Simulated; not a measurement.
# triplet C5H10S: levels of theory compared

We compute a comparison of 6 runs (UHF/6-31G*, U-revPBE/6-31G*, UB3LYP/6-31G*, UPBE0/6-31G*, UMP2/6-31G*) of triplet C5H10S. 

The calculation is run with an electronic-structure code.

29 further runs of the same task are left out: 29 set aside as unsound or not needed. Runs told in other sessions of the task aren't counted.

## (1) Starting point

C5H10S: 16 atoms, total charge 0, spin state triplet. As SMILES of the parent species, `C1CCSCC1`. The coordinates come from a PBE0-D4/def2-TZVP relaxation. This is one conformer, not always the lowest. That shape belongs to the parent species and isn't relaxed for this state.

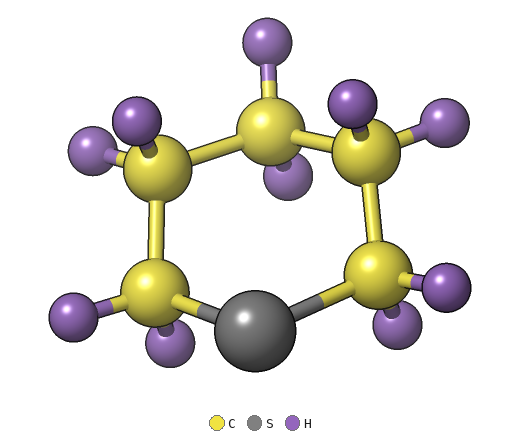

The structure, seen from a chosen angle (carbon yellow, sulfur grey, hydrogen purple).

## (2) A single-point energy at UHF/6-31G(d) (spherical functions) (run 1)

Contents of run.yaml:

```yaml
crystal:
  periodic: [false, false, false]
  atoms:
    - {symbol: C, position_ang: [-0.398760, -0.017830, 1.126410]}
    - {symbol: C, position_ang: [1.071790, -0.296150, 0.844950]}
    - {symbol: C, position_ang: [1.296880, -0.907950, -0.526420]}
    - {symbol: S, position_ang: [0.739300, 0.163020, -1.867850]}
    - {symbol: C, position_ang: [-0.957030, 0.410440, -1.303460]}
    - {symbol: C, position_ang: [-1.031310, 0.934030, 0.119910]}
    - {symbol: H, position_ang: [-0.506890, 0.391650, 2.134830]}
    - {symbol: H, position_ang: [-0.950800, -0.966620, 1.117870]}
    - {symbol: H, position_ang: [1.643940, 0.634730, 0.917590]}
    - {symbol: H, position_ang: [1.467470, -0.976990, 1.606950]}
    - {symbol: H, position_ang: [2.358650, -1.083230, -0.711850]}
    - {symbol: H, position_ang: [0.786590, -1.874030, -0.605850]}
    - {symbol: H, position_ang: [-1.504860, -0.533680, -1.395820]}
    - {symbol: H, position_ang: [-1.401590, 1.116260, -2.008200]}
    - {symbol: H, position_ang: [-2.082070, 1.099260, 0.383240]}
    - {symbol: H, position_ang: [-0.531290, 1.907100, 0.167690]}
basis:
  gaussian:
    orbitals: 6-31G_st_-spherical.json
output:
  orbitals: {seedname: orbitals}
hamiltonian:
  xc: hf
accuracy: high
magnetization:
  spin_polarized: true
  initial_magnetization: 2
```

The basis set 6-31G* is read from a file made from the Basis Set Exchange's data (not shown).

The run is started by

```console
$ dft run run.yaml --threads 1 --pin off --max-ram 3480MiB --events-out events.jsonl --progress --plain --runs-dir runs
```

The log of the run:

```text
Warning: RAYON_NUM_THREADS=1 ignored (pool sized by the plan → 1); use --threads N
Functional definition: HF
  name "HF"
  exchange = exact_x
  correlation = 0
2807 factors; integrals over basis functions are off by at most 4.1e-9 eV
mean field evaluation 1: about -16118.7106 eV, gradient 2.1e1 eV
mean field evaluation 2: about -16118.7171 eV, gradient 2.1e1 eV
mean field evaluation 4: about -16122.1060 eV, gradient 3.5e0 eV
mean field evaluation 8: about -16122.2182 eV, gradient 2.7e-3 eV
mean field evaluation 16: about -16121.7947 eV, gradient 2.5e0 eV
mean field evaluation 32: about -16119.2027 eV, gradient 1.1e1 eV
mean field -16122.21816615 eV, -592.4805895740 hartree, gradient 2.0e-8 eV, S^2 2.016898; 0 other end points of the search recorded, 0 dependent functions left out
reference -16122.21816615 eV, -592.4805895740 hartree; 29, 27 occupied and 79, 81 virtual orbitals, 2807 factors
Total energy: -16122.21816615 eV, -592.4805895740 hartree
```

It took 16 s on 1 thread of Arm Neoverse V1, shared host; peak memory 0.54 GiB.

## (3) The energy at U-revPBE/6-31G(d) (spherical functions) (run 2)

Contents of molecule.yaml:

```yaml
crystal:
  periodic: [false, false, false]
  atoms:
    - {symbol: C, position_ang: [-0.398760, -0.017830, 1.126410]}
    - {symbol: C, position_ang: [1.071790, -0.296150, 0.844950]}
    - {symbol: C, position_ang: [1.296880, -0.907950, -0.526420]}
    - {symbol: S, position_ang: [0.739300, 0.163020, -1.867850]}
    - {symbol: C, position_ang: [-0.957030, 0.410440, -1.303460]}
    - {symbol: C, position_ang: [-1.031310, 0.934030, 0.119910]}
    - {symbol: H, position_ang: [-0.506890, 0.391650, 2.134830]}
    - {symbol: H, position_ang: [-0.950800, -0.966620, 1.117870]}
    - {symbol: H, position_ang: [1.643940, 0.634730, 0.917590]}
    - {symbol: H, position_ang: [1.467470, -0.976990, 1.606950]}
    - {symbol: H, position_ang: [2.358650, -1.083230, -0.711850]}
    - {symbol: H, position_ang: [0.786590, -1.874030, -0.605850]}
    - {symbol: H, position_ang: [-1.504860, -0.533680, -1.395820]}
    - {symbol: H, position_ang: [-1.401590, 1.116260, -2.008200]}
    - {symbol: H, position_ang: [-2.082070, 1.099260, 0.383240]}
    - {symbol: H, position_ang: [-0.531290, 1.907100, 0.167690]}
basis:
  gaussian:
    orbitals: 6-31G_st_-spherical.json
magnetization:
  spin_polarized: true
  initial_magnetization: 2
hamiltonian:
  xc: {name: revPBE}
accuracy: high
output: {orbitals: {seedname: orbitals}}
```

The basis set 6-31G* is read from a file made from the Basis Set Exchange's data (not shown).

The run is started by

```console
$ dft run molecule.yaml --threads 1 --pin off --max-ram 3480MiB --events-out events.jsonl --progress --plain --runs-dir runs
```

The log of the run:

```text
Warning: RAYON_NUM_THREADS=1 ignored (pool sized by the plan → 1); use --threads N
Functional definition: revPBE
  name "revPBE"
  parameter kappa = 1.245
  parameter beta = 0.06672455060314922
  exchange = pbe_x(kappa = kappa, mu = beta*pi^2/3)
  correlation = pbe_c(beta = beta)
2807 factors; integrals over basis functions are off by at most 4.1e-9 eV
mean field evaluation 1: about -16161.9949 eV, gradient 4.9e1 eV
mean field evaluation 2: about -16130.9271 eV, gradient 8.7e1 eV
mean field evaluation 4: about -16174.3011 eV, gradient 4.4e0 eV
mean field evaluation 8: about -16174.3891 eV, gradient 2.7e-1 eV
mean field evaluation 16: about -16174.3896 eV, gradient 2.3e-4 eV
mean field evaluation 32: about -16172.3242 eV, gradient 4.0e0 eV
mean field -16174.38958877 eV, -594.3978539924 hartree, gradient 5.7e-8 eV, S^2 2.002017; 2 other end points of the search recorded, 0 dependent functions left out
reference -16174.38959235 eV, -594.3978541238 hartree; 29, 27 occupied and 79, 81 virtual orbitals, 2807 factors
Total energy: -16174.38959235 eV, -594.3978541238 hartree
```

Run time: 34 s. Hardware: 1 thread of Arm Neoverse V1, shared host; peak memory 0.48 GiB.

Runs 3 to 5 aren't shown in full; the table further down has their settings and results.

## (4) The energy at UMP2/6-31G(d) (spherical functions) (run 6)

Contents of in.yaml:

```yaml
crystal:
  periodic: [false, false, false]
  atoms:
    - {symbol: C, position_ang: [-0.398760, -0.017830, 1.126410]}
    - {symbol: C, position_ang: [1.071790, -0.296150, 0.844950]}
    - {symbol: C, position_ang: [1.296880, -0.907950, -0.526420]}
    - {symbol: S, position_ang: [0.739300, 0.163020, -1.867850]}
    - {symbol: C, position_ang: [-0.957030, 0.410440, -1.303460]}
    - {symbol: C, position_ang: [-1.031310, 0.934030, 0.119910]}
    - {symbol: H, position_ang: [-0.506890, 0.391650, 2.134830]}
    - {symbol: H, position_ang: [-0.950800, -0.966620, 1.117870]}
    - {symbol: H, position_ang: [1.643940, 0.634730, 0.917590]}
    - {symbol: H, position_ang: [1.467470, -0.976990, 1.606950]}
    - {symbol: H, position_ang: [2.358650, -1.083230, -0.711850]}
    - {symbol: H, position_ang: [0.786590, -1.874030, -0.605850]}
    - {symbol: H, position_ang: [-1.504860, -0.533680, -1.395820]}
    - {symbol: H, position_ang: [-1.401590, 1.116260, -2.008200]}
    - {symbol: H, position_ang: [-2.082070, 1.099260, 0.383240]}
    - {symbol: H, position_ang: [-0.531290, 1.907100, 0.167690]}
basis:
  gaussian: {orbitals: 6-31G_st_-spherical.json}
accuracy: high
correlation: {method: mp2, frozen_orbitals: {C: 1, H: 0, S: 5}}
magnetization: {spin_polarized: true, initial_magnetization: 2}
```

The basis set 6-31G* is read from a file made from the Basis Set Exchange's data (not shown).

The run is started by

```console
$ dft run in.yaml --threads 1 --pin off --max-ram 3480MiB --events-out events.jsonl --progress --plain --runs-dir runs
```

The log of the run:

```text
Warning: RAYON_NUM_THREADS=1 ignored (pool sized by the plan → 1); use --threads N
Functional definition: HF
  name "HF"
  exchange = exact_x
  correlation = 0
2807 factors; integrals over basis functions are off by at most 4.1e-9 eV
mean field evaluation 1: about -16118.7106 eV, gradient 2.1e1 eV
mean field evaluation 2: about -16118.7171 eV, gradient 2.1e1 eV
mean field evaluation 4: about -16122.1060 eV, gradient 3.5e0 eV
mean field evaluation 8: about -16122.2182 eV, gradient 2.7e-3 eV
mean field evaluation 16: about -16122.1865 eV, gradient 8.3e-1 eV
mean field -16122.21816615 eV, -592.4805895740 hartree, gradient 2.0e-8 eV, S^2 2.016898; 2 other end points of the search recorded, 0 dependent functions left out
10 core orbitals not correlated: weight in the atoms' cores, before any rotation towards them, 1.000 or more for the frozen orbitals, at most 0.000 for the correlated occupied ones
reference -16122.21816615 eV, -592.4805895740 hartree; 19, 17 occupied and 79, 81 virtual orbitals, 2807 factors
second order -20.63301039 eV of doubles, -0.00000000 eV of singles
Total energy: -16142.85117653 eV, -593.2388387201 hartree
```

Run time: 15 s. Hardware: 1 thread of Arm Neoverse V1, shared host; peak memory 0.54 GiB.

## (5) All runs side by side

```tsv
run	level	Cartesian functions	frozen core orbitals	energy (Eh)	HOMO energy (eV)	⟨S²⟩	wall time
1	UHF/6-31G* (spherical functions)	no	–	-592.480590	-3.11	2.017	16 s
2	U-revPBE/6-31G* (spherical functions)	no	–	-594.397854	0.10	2.002	34 s
3	UB3LYP/6-31G* (spherical functions)	no	–	-594.548625	-0.67	2.003	38 s
4	UPBE0/6-31G* (spherical functions)	no	–	-594.157619	-0.90	2.004	39 s
5	UB3LYP/6-31G* (Cartesian functions)	yes	–	-594.554968	-0.67	2.003	38 s
6	UMP2/6-31G* (spherical functions)	no	10	-593.238839	–	2.017	15 s
```

## (6) Outcome

```
                                           quantity          value
                                run 6: total energy  -593.23884 Eh
run 6: correlation energy (10 core orbitals frozen)     -758.2 mEh
           run 6: ⟨S²⟩ of the reference determinant          2.017
```

In words: Totals of different functionals can't be ranked against each other. All runs together took 3 min, the longest 39 s.
